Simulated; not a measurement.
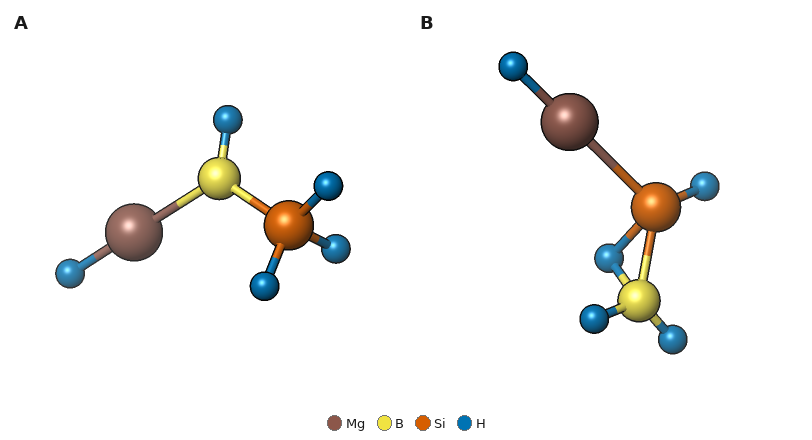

2 stationary structures of one formula. Geometries: PBE0-D4/def2-TZVP. Electronic energies: PBE0-D4/def2-TZVP, without zero-point energy. No frequency run is at hand to confirm each as a minimum. Each is one conformer, not always the lowest.

### Rank them by energy, lowest first.

B is lowest (C1); A lies 0.679 eV above it (C1).

Give E(B) − E(A) in eV at these levels too: r2SCAN-D4/def2-TZVPP; RHF-CCSD(T) (frozen core)/def2-TZVPP; ωB97M-V/def2-TZVPP; PBE0-D4/def2-TZVPP; PBE-D4/def2-TZVPP; B3LYP-D4/def2-TZVPP; PBE0-D4/def2-TZVP.

| level | E(B) − E(A) (eV) |
| --- | --- |
| r2SCAN-D4/def2-TZVPP | −0.683 |
| RHF-CCSD(T) (frozen core)/def2-TZVPP | −0.540 |
| ωB97M-V/def2-TZVPP | −0.575 |
| PBE0-D4/def2-TZVPP | −0.685 |
| PBE-D4/def2-TZVPP | −0.773 |
| B3LYP-D4/def2-TZVPP | −0.538 |
| PBE0-D4/def2-TZVP | −0.679 |

Timing: 14 timed runs behind this (inputs of 8 atoms) needed 1.9 to 40 s of wall time each (median 3.9 s), on 2 threads of Arm Neoverse V1. The hosts were shared with other jobs. The program was a development build.
